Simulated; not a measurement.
**Molecular dynamics of HClF2 (part 1 of 4)**

- system: HClF2
- method: UKS PBE0/def2-SVP

It belongs to a series of runs on one base structure; here: dynamics from the start. Figures and captions count atoms from 1; the log counts them from 0 in places.

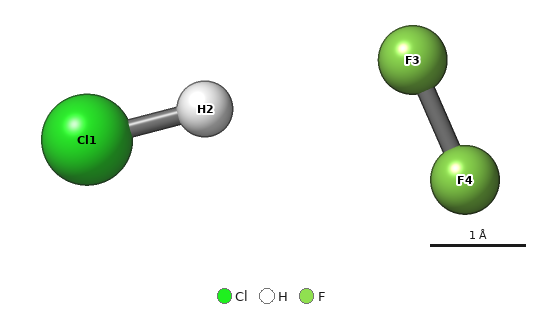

Fig. 1: The structure as given in the input (ball-and-stick view, seen on its broad side; atoms are numbered from 1 in the order of the input). Bond lengths as drawn: Cl–H 1.29 Å and F–F 1.38 Å.

Key numbers:

- outcome: finished
- mean temperature over the second half: 147 K
- trajectory: 150 steps, 75 fs
- ensemble: nvt_langevin
- temperature in the input: 300.0 K
- time step: 0.5 fs
- potential energy (last step): −17950.2064 eV
- mean-field energy (last step): −17950.2064 eV
- largest force (length of the vector) (last step): 0.741 eV/Å
- hardware: 1 thread of Arm Neoverse V1, 24 GiB of memory available, shared host
- wall time: 3.8 min
- peak memory: 0.11 GiB

Notes:

So short a trajectory is not equilibrated. The logged temperature at the start can lie below the typed one, since it is counted over all degrees of freedom. The temperature stays far from the 300 K of the thermostat over the second half: the run isn't equilibrated.

Input file:
```yaml
crystal:
  periodic: [false, false, false]
  atoms:
    - { symbol: Cl, position_ang: [-0.209905, -0.070357, -2.166547] }
    - { symbol: H, position_ang: [0.118429, 0.033561, -0.927505] }
    - { symbol: F, position_ang: [0.645112, 0.199707, 1.26025] }
    - { symbol: F, position_ang: [-0.553637, -0.162911, 1.833902] }
magnetization:
  spin_polarized: true
basis:
  gaussian: { orbitals: def2-SVP }
hamiltonian:
  xc: pbe0
md:
  timestep: 0.5
  n_steps: 150
  ensemble: nvt_langevin
  temperature: 300.0
  initial_velocities: maxwell_boltzmann
  seed: 547161
  friction: 0.005
```

Launch command:
```bash
dft run input.yaml --threads 1 --pin off --max-ram 2048MiB --backend cpu --events-out ev --progress --plain --runs-dir out
```

The program's output:
```
Engine: dft, aarch64-unknown-linux-gnu
Functional definition: PBE0
  parameter a = 0.25
  parameter kappa = 0.804
  parameter beta = 0.06672455060314922
  exchange = (1 - a)*pbe_x(kappa = kappa, mu = beta*pi^2/3) + a*exact_x
  correlation = pbe_c(beta = beta)
503 factors; integrals over basis functions are off by at most 3.4e-4 eV
mean field evaluation 1: about -17949.8122 eV, gradient 1.2e1 eV
mean field evaluation 2: about -17950.0854 eV, gradient 6.9e0 eV
mean field evaluation 4: about -17950.2492 eV, gradient 9.1e-1 eV
mean field evaluation 8: about -17950.2705 eV, gradient 2.0e-3 eV
mean field -17950.27048040 eV, -659.6602730242 hartree, gradient 5.2e-5 eV, S^2 0.000000; 0 other end points of the search recorded, 0 dependent functions left out
the calculation of the forces begins
reference -17950.27049144 eV, -659.6602734301 hartree; 18, 18 occupied and 33, 33 virtual orbitals, 503 factors
md step     0: t =     0.00 fs  T =   225.0 K  F+E_penalty+E_count = -17950.27048040 eV  E_kin = 0.116334 eV  (29 SCF iters)
these checks for a lower state are left out or cut short: starts, cluster_reference, orbital_swaps, neighbouring_geometries, increment
503 factors; integrals over basis functions are off by at most 3.5e-4 eV
mean field evaluation 16: about -17950.2702 eV, gradient 1.2e-3 eV
mean field -17950.27023105 eV, -659.6602638608 hartree, gradient 9.1e-6 eV, S^2 0.000000; 0 other end points of the search recorded, 0 dependent functions left out
the calculation of the forces begins
reference -17950.27024210 eV, -659.6602642671 hartree; 18, 18 occupied and 33, 33 virtual orbitals, 503 factors
md step     1: t =     0.50 fs  T =   209.8 K  F+E_penalty+E_count = -17950.27023105 eV  E_kin = 0.108468 eV  (29 SCF iters)
[... from here on the SCF iterations and repeated set-up lines of each step are left out, up to the last step ...]
md step     2: t =     1.00 fs  T =   206.2 K  F+E_penalty+E_count = -17950.26964837 eV  E_kin = 0.106609 eV  (30 SCF iters)
md step     3: t =     1.50 fs  T =   190.7 K  F+E_penalty+E_count = -17950.26893521 eV  E_kin = 0.098605 eV  (30 SCF iters)
md step     4: t =     2.00 fs  T =   178.0 K  F+E_penalty+E_count = -17950.26814043 eV  E_kin = 0.092007 eV  (29 SCF iters)
md step     5: t =     2.50 fs  T =   171.0 K  F+E_penalty+E_count = -17950.26732535 eV  E_kin = 0.088415 eV  (29 SCF iters)
md step     6: t =     3.00 fs  T =   169.2 K  F+E_penalty+E_count = -17950.26662513 eV  E_kin = 0.087480 eV  (29 SCF iters)
md step     7: t =     3.50 fs  T =   171.8 K  F+E_penalty+E_count = -17950.26600930 eV  E_kin = 0.088829 eV  (29 SCF iters)
md step     8: t =     4.00 fs  T =   168.1 K  F+E_penalty+E_count = -17950.26516781 eV  E_kin = 0.086930 eV  (29 SCF iters)
md step     9: t =     4.50 fs  T =   178.8 K  F+E_penalty+E_count = -17950.26388246 eV  E_kin = 0.092441 eV  (29 SCF iters)
md step    10: t =     5.00 fs  T =   154.1 K  F+E_penalty+E_count = -17950.26197340 eV  E_kin = 0.079698 eV  (29 SCF iters)
md step    11: t =     5.50 fs  T =   153.2 K  F+E_penalty+E_count = -17950.25970772 eV  E_kin = 0.079191 eV  (29 SCF iters)
md step    12: t =     6.00 fs  T =   153.5 K  F+E_penalty+E_count = -17950.25731468 eV  E_kin = 0.079375 eV  (29 SCF iters)
md step    13: t =     6.50 fs  T =   154.5 K  F+E_penalty+E_count = -17950.25519771 eV  E_kin = 0.079885 eV  (29 SCF iters)
md step    14: t =     7.00 fs  T =   136.4 K  F+E_penalty+E_count = -17950.25360193 eV  E_kin = 0.070522 eV  (29 SCF iters)
md step    15: t =     7.50 fs  T =   127.1 K  F+E_penalty+E_count = -17950.25289542 eV  E_kin = 0.065737 eV  (29 SCF iters)
md step    16: t =     8.00 fs  T =   142.7 K  F+E_penalty+E_count = -17950.25317707 eV  E_kin = 0.073803 eV  (29 SCF iters)
md step    17: t =     8.50 fs  T =   150.2 K  F+E_penalty+E_count = -17950.25381607 eV  E_kin = 0.077677 eV  (29 SCF iters)
md step    18: t =     9.00 fs  T =   160.3 K  F+E_penalty+E_count = -17950.25426177 eV  E_kin = 0.082865 eV  (27 SCF iters)
md step    19: t =     9.50 fs  T =   159.0 K  F+E_penalty+E_count = -17950.25443686 eV  E_kin = 0.082208 eV  (29 SCF iters)
md step    20: t =    10.00 fs  T =   168.1 K  F+E_penalty+E_count = -17950.25429603 eV  E_kin = 0.086921 eV  (27 SCF iters)
md step    21: t =    10.50 fs  T =   165.1 K  F+E_penalty+E_count = -17950.25377274 eV  E_kin = 0.085368 eV  (29 SCF iters)
md step    22: t =    11.00 fs  T =   140.0 K  F+E_penalty+E_count = -17950.25283470 eV  E_kin = 0.072409 eV  (29 SCF iters)
md step    23: t =    11.50 fs  T =   141.1 K  F+E_penalty+E_count = -17950.25191959 eV  E_kin = 0.072940 eV  (29 SCF iters)
md step    24: t =    12.00 fs  T =   131.4 K  F+E_penalty+E_count = -17950.25142761 eV  E_kin = 0.067948 eV  (27 SCF iters)
md step    25: t =    12.50 fs  T =   129.1 K  F+E_penalty+E_count = -17950.25175501 eV  E_kin = 0.066739 eV  (29 SCF iters)
md step    26: t =    13.00 fs  T =   127.4 K  F+E_penalty+E_count = -17950.25318737 eV  E_kin = 0.065874 eV  (29 SCF iters)
md step    27: t =    13.50 fs  T =   137.8 K  F+E_penalty+E_count = -17950.25525751 eV  E_kin = 0.071268 eV  (29 SCF iters)
md step    28: t =    14.00 fs  T =   165.0 K  F+E_penalty+E_count = -17950.25746839 eV  E_kin = 0.085314 eV  (29 SCF iters)
md step    29: t =    14.50 fs  T =   163.1 K  F+E_penalty+E_count = -17950.25925557 eV  E_kin = 0.084306 eV  (29 SCF iters)
md step    30: t =    15.00 fs  T =   161.2 K  F+E_penalty+E_count = -17950.25986626 eV  E_kin = 0.083337 eV  (29 SCF iters)
md step    31: t =    15.50 fs  T =   160.2 K  F+E_penalty+E_count = -17950.25898186 eV  E_kin = 0.082832 eV  (29 SCF iters)
md step    32: t =    16.00 fs  T =   144.1 K  F+E_penalty+E_count = -17950.25693633 eV  E_kin = 0.074489 eV  (31 SCF iters)
md step    33: t =    16.50 fs  T =   131.8 K  F+E_penalty+E_count = -17950.25430504 eV  E_kin = 0.068150 eV  (29 SCF iters)
md step    34: t =    17.00 fs  T =   127.3 K  F+E_penalty+E_count = -17950.25152127 eV  E_kin = 0.065804 eV  (28 SCF iters)
md step    35: t =    17.50 fs  T =   146.7 K  F+E_penalty+E_count = -17950.24908612 eV  E_kin = 0.075842 eV  (30 SCF iters)
md step    36: t =    18.00 fs  T =   145.5 K  F+E_penalty+E_count = -17950.24718722 eV  E_kin = 0.075219 eV  (30 SCF iters)
md step    37: t =    18.50 fs  T =   129.1 K  F+E_penalty+E_count = -17950.24594973 eV  E_kin = 0.066737 eV  (30 SCF iters)
md step    38: t =    19.00 fs  T =   130.7 K  F+E_penalty+E_count = -17950.24495928 eV  E_kin = 0.067564 eV  (31 SCF iters)
md step    39: t =    19.50 fs  T =   152.9 K  F+E_penalty+E_count = -17950.24343940 eV  E_kin = 0.079051 eV  (33 SCF iters)
md step    40: t =    20.00 fs  T =   148.2 K  F+E_penalty+E_count = -17950.24099097 eV  E_kin = 0.076600 eV  (30 SCF iters)
md step    41: t =    20.50 fs  T =   132.3 K  F+E_penalty+E_count = -17950.23761487 eV  E_kin = 0.068382 eV  (30 SCF iters)
md step    42: t =    21.00 fs  T =   135.8 K  F+E_penalty+E_count = -17950.23374298 eV  E_kin = 0.070212 eV  (30 SCF iters)
md step    43: t =    21.50 fs  T =   119.9 K  F+E_penalty+E_count = -17950.22974065 eV  E_kin = 0.061978 eV  (33 SCF iters)
md step    44: t =    22.00 fs  T =   118.7 K  F+E_penalty+E_count = -17950.22575831 eV  E_kin = 0.061371 eV  (31 SCF iters)
md step    45: t =    22.50 fs  T =   113.7 K  F+E_penalty+E_count = -17950.22220943 eV  E_kin = 0.058786 eV  (30 SCF iters)
md step    46: t =    23.00 fs  T =   116.4 K  F+E_penalty+E_count = -17950.22005285 eV  E_kin = 0.060195 eV  (32 SCF iters)
md step    47: t =    23.50 fs  T =   113.1 K  F+E_penalty+E_count = -17950.21920400 eV  E_kin = 0.058482 eV  (31 SCF iters)
md step    48: t =    24.00 fs  T =   102.4 K  F+E_penalty+E_count = -17950.21940568 eV  E_kin = 0.052927 eV  (31 SCF iters)
md step    49: t =    24.50 fs  T =   101.6 K  F+E_penalty+E_count = -17950.22043256 eV  E_kin = 0.052523 eV  (33 SCF iters)
md step    50: t =    25.00 fs  T =   107.1 K  F+E_penalty+E_count = -17950.22137383 eV  E_kin = 0.055393 eV  (32 SCF iters)
md step    51: t =    25.50 fs  T =   114.3 K  F+E_penalty+E_count = -17950.22185496 eV  E_kin = 0.059116 eV  (34 SCF iters)
md step    52: t =    26.00 fs  T =   120.1 K  F+E_penalty+E_count = -17950.22204061 eV  E_kin = 0.062077 eV  (31 SCF iters)
md step    53: t =    26.50 fs  T =   127.2 K  F+E_penalty+E_count = -17950.22213755 eV  E_kin = 0.065786 eV  (32 SCF iters)
md step    54: t =    27.00 fs  T =   137.6 K  F+E_penalty+E_count = -17950.22227870 eV  E_kin = 0.071131 eV  (31 SCF iters)
md step    55: t =    27.50 fs  T =   133.3 K  F+E_penalty+E_count = -17950.22320817 eV  E_kin = 0.068904 eV  (32 SCF iters)
md step    56: t =    28.00 fs  T =   148.2 K  F+E_penalty+E_count = -17950.22550387 eV  E_kin = 0.076646 eV  (30 SCF iters)
md step    57: t =    28.50 fs  T =   160.3 K  F+E_penalty+E_count = -17950.22870934 eV  E_kin = 0.082907 eV  (31 SCF iters)
md step    58: t =    29.00 fs  T =   162.5 K  F+E_penalty+E_count = -17950.23207590 eV  E_kin = 0.084004 eV  (30 SCF iters)
md step    59: t =    29.50 fs  T =   158.9 K  F+E_penalty+E_count = -17950.23492964 eV  E_kin = 0.082140 eV  (30 SCF iters)
md step    60: t =    30.00 fs  T =   161.7 K  F+E_penalty+E_count = -17950.23675622 eV  E_kin = 0.083584 eV  (30 SCF iters)
md step    61: t =    30.50 fs  T =   169.1 K  F+E_penalty+E_count = -17950.23733844 eV  E_kin = 0.087445 eV  (32 SCF iters)
md step    62: t =    31.00 fs  T =   186.3 K  F+E_penalty+E_count = -17950.23652007 eV  E_kin = 0.096341 eV  (29 SCF iters)
md step    63: t =    31.50 fs  T =   191.6 K  F+E_penalty+E_count = -17950.23435926 eV  E_kin = 0.099083 eV  (29 SCF iters)
md step    64: t =    32.00 fs  T =   192.8 K  F+E_penalty+E_count = -17950.23134575 eV  E_kin = 0.099663 eV  (29 SCF iters)
md step    65: t =    32.50 fs  T =   187.8 K  F+E_penalty+E_count = -17950.22805971 eV  E_kin = 0.097104 eV  (29 SCF iters)
md step    66: t =    33.00 fs  T =   170.3 K  F+E_penalty+E_count = -17950.22499599 eV  E_kin = 0.088034 eV  (29 SCF iters)
md step    67: t =    33.50 fs  T =   170.0 K  F+E_penalty+E_count = -17950.22207064 eV  E_kin = 0.087887 eV  (29 SCF iters)
md step    68: t =    34.00 fs  T =   167.1 K  F+E_penalty+E_count = -17950.21950384 eV  E_kin = 0.086372 eV  (29 SCF iters)
md step    69: t =    34.50 fs  T =   161.2 K  F+E_penalty+E_count = -17950.21699223 eV  E_kin = 0.083327 eV  (27 SCF iters)
md step    70: t =    35.00 fs  T =   165.0 K  F+E_penalty+E_count = -17950.21392335 eV  E_kin = 0.085308 eV  (27 SCF iters)
md step    71: t =    35.50 fs  T =   143.6 K  F+E_penalty+E_count = -17950.21045750 eV  E_kin = 0.074225 eV  (27 SCF iters)
md step    72: t =    36.00 fs  T =   117.0 K  F+E_penalty+E_count = -17950.20658096 eV  E_kin = 0.060477 eV  (27 SCF iters)
md step    73: t =    36.50 fs  T =   105.3 K  F+E_penalty+E_count = -17950.20258425 eV  E_kin = 0.054465 eV  (26 SCF iters)
md step    74: t =    37.00 fs  T =    91.1 K  F+E_penalty+E_count = -17950.19854565 eV  E_kin = 0.047104 eV  (29 SCF iters)
md step    75: t =    37.50 fs  T =    80.4 K  F+E_penalty+E_count = -17950.19464437 eV  E_kin = 0.041568 eV  (28 SCF iters)
md step    76: t =    38.00 fs  T =    75.8 K  F+E_penalty+E_count = -17950.19162759 eV  E_kin = 0.039178 eV  (27 SCF iters)
md step    77: t =    38.50 fs  T =    76.6 K  F+E_penalty+E_count = -17950.19037102 eV  E_kin = 0.039624 eV  (26 SCF iters)
md step    78: t =    39.00 fs  T =    86.2 K  F+E_penalty+E_count = -17950.19117510 eV  E_kin = 0.044561 eV  (26 SCF iters)
md step    79: t =    39.50 fs  T =    93.8 K  F+E_penalty+E_count = -17950.19337309 eV  E_kin = 0.048482 eV  (27 SCF iters)
md step    80: t =    40.00 fs  T =   104.3 K  F+E_penalty+E_count = -17950.19653303 eV  E_kin = 0.053951 eV  (27 SCF iters)
md step    81: t =    40.50 fs  T =   101.3 K  F+E_penalty+E_count = -17950.20022416 eV  E_kin = 0.052391 eV  (27 SCF iters)
md step    82: t =    41.00 fs  T =   117.1 K  F+E_penalty+E_count = -17950.20402343 eV  E_kin = 0.060532 eV  (27 SCF iters)
md step    83: t =    41.50 fs  T =   113.5 K  F+E_penalty+E_count = -17950.20749082 eV  E_kin = 0.058708 eV  (29 SCF iters)
md step    84: t =    42.00 fs  T =   119.3 K  F+E_penalty+E_count = -17950.21017395 eV  E_kin = 0.061678 eV  (29 SCF iters)
md step    85: t =    42.50 fs  T =   128.1 K  F+E_penalty+E_count = -17950.21227005 eV  E_kin = 0.066239 eV  (29 SCF iters)
md step    86: t =    43.00 fs  T =   147.3 K  F+E_penalty+E_count = -17950.21437465 eV  E_kin = 0.076161 eV  (28 SCF iters)
md step    87: t =    43.50 fs  T =   169.7 K  F+E_penalty+E_count = -17950.21634060 eV  E_kin = 0.087759 eV  (28 SCF iters)
md step    88: t =    44.00 fs  T =   177.7 K  F+E_penalty+E_count = -17950.21796495 eV  E_kin = 0.091857 eV  (27 SCF iters)
md step    89: t =    44.50 fs  T =   173.9 K  F+E_penalty+E_count = -17950.21940616 eV  E_kin = 0.089914 eV  (28 SCF iters)
md step    90: t =    45.00 fs  T =   178.0 K  F+E_penalty+E_count = -17950.22073848 eV  E_kin = 0.092052 eV  (27 SCF iters)
md step    91: t =    45.50 fs  T =   174.2 K  F+E_penalty+E_count = -17950.22178864 eV  E_kin = 0.090073 eV  (29 SCF iters)
md step    92: t =    46.00 fs  T =   178.9 K  F+E_penalty+E_count = -17950.22234081 eV  E_kin = 0.092492 eV  (30 SCF iters)
md step    93: t =    46.50 fs  T =   177.6 K  F+E_penalty+E_count = -17950.22200063 eV  E_kin = 0.091838 eV  (30 SCF iters)
md step    94: t =    47.00 fs  T =   190.5 K  F+E_penalty+E_count = -17950.22036197 eV  E_kin = 0.098501 eV  (29 SCF iters)
md step    95: t =    47.50 fs  T =   187.5 K  F+E_penalty+E_count = -17950.21734684 eV  E_kin = 0.096970 eV  (30 SCF iters)
md step    96: t =    48.00 fs  T =   192.3 K  F+E_penalty+E_count = -17950.21312050 eV  E_kin = 0.099411 eV  (30 SCF iters)
md step    97: t =    48.50 fs  T =   190.0 K  F+E_penalty+E_count = -17950.20791041 eV  E_kin = 0.098224 eV  (29 SCF iters)
md step    98: t =    49.00 fs  T =   187.6 K  F+E_penalty+E_count = -17950.20205966 eV  E_kin = 0.097014 eV  (29 SCF iters)
md step    99: t =    49.50 fs  T =   176.8 K  F+E_penalty+E_count = -17950.19614832 eV  E_kin = 0.091415 eV  (28 SCF iters)
md step   100: t =    50.00 fs  T =   154.1 K  F+E_penalty+E_count = -17950.19056587 eV  E_kin = 0.079683 eV  (28 SCF iters)
md step   101: t =    50.50 fs  T =   141.5 K  F+E_penalty+E_count = -17950.18594421 eV  E_kin = 0.073145 eV  (29 SCF iters)
md step   102: t =    51.00 fs  T =   140.0 K  F+E_penalty+E_count = -17950.18253345 eV  E_kin = 0.072375 eV  (30 SCF iters)
md step   103: t =    51.50 fs  T =   135.3 K  F+E_penalty+E_count = -17950.17951140 eV  E_kin = 0.069934 eV  (31 SCF iters)
md step   104: t =    52.00 fs  T =   127.0 K  F+E_penalty+E_count = -17950.17618154 eV  E_kin = 0.065672 eV  (31 SCF iters)
md step   105: t =    52.50 fs  T =   127.1 K  F+E_penalty+E_count = -17950.17246931 eV  E_kin = 0.065696 eV  (31 SCF iters)
md step   106: t =    53.00 fs  T =   121.2 K  F+E_penalty+E_count = -17950.16880812 eV  E_kin = 0.062674 eV  (31 SCF iters)
md step   107: t =    53.50 fs  T =   110.9 K  F+E_penalty+E_count = -17950.16570800 eV  E_kin = 0.057339 eV  (32 SCF iters)
md step   108: t =    54.00 fs  T =   102.2 K  F+E_penalty+E_count = -17950.16354531 eV  E_kin = 0.052827 eV  (31 SCF iters)
md step   109: t =    54.50 fs  T =    98.4 K  F+E_penalty+E_count = -17950.16257131 eV  E_kin = 0.050872 eV  (31 SCF iters)
md step   110: t =    55.00 fs  T =    98.5 K  F+E_penalty+E_count = -17950.16285561 eV  E_kin = 0.050951 eV  (30 SCF iters)
md step   111: t =    55.50 fs  T =   106.0 K  F+E_penalty+E_count = -17950.16434966 eV  E_kin = 0.054800 eV  (28 SCF iters)
md step   112: t =    56.00 fs  T =   114.1 K  F+E_penalty+E_count = -17950.16707916 eV  E_kin = 0.059012 eV  (29 SCF iters)
md step   113: t =    56.50 fs  T =   113.2 K  F+E_penalty+E_count = -17950.17092207 eV  E_kin = 0.058553 eV  (30 SCF iters)
md step   114: t =    57.00 fs  T =   119.2 K  F+E_penalty+E_count = -17950.17516053 eV  E_kin = 0.061632 eV  (29 SCF iters)
md step   115: t =    57.50 fs  T =   115.7 K  F+E_penalty+E_count = -17950.17938636 eV  E_kin = 0.059813 eV  (31 SCF iters)
md step   116: t =    58.00 fs  T =   138.0 K  F+E_penalty+E_count = -17950.18347921 eV  E_kin = 0.071333 eV  (30 SCF iters)
md step   117: t =    58.50 fs  T =   149.6 K  F+E_penalty+E_count = -17950.18695023 eV  E_kin = 0.077347 eV  (31 SCF iters)
md step   118: t =    59.00 fs  T =   165.5 K  F+E_penalty+E_count = -17950.18966313 eV  E_kin = 0.085553 eV  (30 SCF iters)
md step   119: t =    59.50 fs  T =   153.8 K  F+E_penalty+E_count = -17950.19168730 eV  E_kin = 0.079501 eV  (30 SCF iters)
md step   120: t =    60.00 fs  T =   152.2 K  F+E_penalty+E_count = -17950.19431486 eV  E_kin = 0.078701 eV  (28 SCF iters)
md step   121: t =    60.50 fs  T =   175.0 K  F+E_penalty+E_count = -17950.19800878 eV  E_kin = 0.090500 eV  (30 SCF iters)
md step   122: t =    61.00 fs  T =   189.7 K  F+E_penalty+E_count = -17950.20235522 eV  E_kin = 0.098065 eV  (30 SCF iters)
md step   123: t =    61.50 fs  T =   219.1 K  F+E_penalty+E_count = -17950.20737544 eV  E_kin = 0.113281 eV  (29 SCF iters)
md step   124: t =    62.00 fs  T =   220.4 K  F+E_penalty+E_count = -17950.21211751 eV  E_kin = 0.113969 eV  (29 SCF iters)
md step   125: t =    62.50 fs  T =   217.5 K  F+E_penalty+E_count = -17950.21539833 eV  E_kin = 0.112453 eV  (31 SCF iters)
md step   126: t =    63.00 fs  T =   214.1 K  F+E_penalty+E_count = -17950.21657728 eV  E_kin = 0.110724 eV  (29 SCF iters)
md step   127: t =    63.50 fs  T =   199.4 K  F+E_penalty+E_count = -17950.21562837 eV  E_kin = 0.103081 eV  (29 SCF iters)
md step   128: t =    64.00 fs  T =   190.1 K  F+E_penalty+E_count = -17950.21314221 eV  E_kin = 0.098310 eV  (29 SCF iters)
md step   129: t =    64.50 fs  T =   198.0 K  F+E_penalty+E_count = -17950.20990518 eV  E_kin = 0.102364 eV  (29 SCF iters)
md step   130: t =    65.00 fs  T =   178.8 K  F+E_penalty+E_count = -17950.20610446 eV  E_kin = 0.092434 eV  (29 SCF iters)
md step   131: t =    65.50 fs  T =   169.3 K  F+E_penalty+E_count = -17950.20186918 eV  E_kin = 0.087514 eV  (29 SCF iters)
md step   132: t =    66.00 fs  T =   150.8 K  F+E_penalty+E_count = -17950.19767604 eV  E_kin = 0.077965 eV  (29 SCF iters)
md step   133: t =    66.50 fs  T =   141.1 K  F+E_penalty+E_count = -17950.19399469 eV  E_kin = 0.072973 eV  (27 SCF iters)
md step   134: t =    67.00 fs  T =   142.4 K  F+E_penalty+E_count = -17950.19081081 eV  E_kin = 0.073618 eV  (27 SCF iters)
md step   135: t =    67.50 fs  T =   152.1 K  F+E_penalty+E_count = -17950.18777611 eV  E_kin = 0.078667 eV  (27 SCF iters)
md step   136: t =    68.00 fs  T =   131.3 K  F+E_penalty+E_count = -17950.18474104 eV  E_kin = 0.067880 eV  (27 SCF iters)
md step   137: t =    68.50 fs  T =   132.0 K  F+E_penalty+E_count = -17950.18146067 eV  E_kin = 0.068248 eV  (27 SCF iters)
md step   138: t =    69.00 fs  T =   125.5 K  F+E_penalty+E_count = -17950.17798939 eV  E_kin = 0.064906 eV  (27 SCF iters)
md step   139: t =    69.50 fs  T =   120.7 K  F+E_penalty+E_count = -17950.17531287 eV  E_kin = 0.062394 eV  (26 SCF iters)
md step   140: t =    70.00 fs  T =   112.0 K  F+E_penalty+E_count = -17950.17410750 eV  E_kin = 0.057918 eV  (27 SCF iters)
md step   141: t =    70.50 fs  T =   121.3 K  F+E_penalty+E_count = -17950.17444447 eV  E_kin = 0.062707 eV  (27 SCF iters)
md step   142: t =    71.00 fs  T =   121.8 K  F+E_penalty+E_count = -17950.17637173 eV  E_kin = 0.062968 eV  (27 SCF iters)
md step   143: t =    71.50 fs  T =   143.8 K  F+E_penalty+E_count = -17950.17965146 eV  E_kin = 0.074352 eV  (27 SCF iters)
md step   144: t =    72.00 fs  T =   143.9 K  F+E_penalty+E_count = -17950.18367665 eV  E_kin = 0.074404 eV  (28 SCF iters)
md step   145: t =    72.50 fs  T =   152.1 K  F+E_penalty+E_count = -17950.18810487 eV  E_kin = 0.078625 eV  (29 SCF iters)
md step   146: t =    73.00 fs  T =   160.5 K  F+E_penalty+E_count = -17950.19270104 eV  E_kin = 0.083003 eV  (29 SCF iters)
```
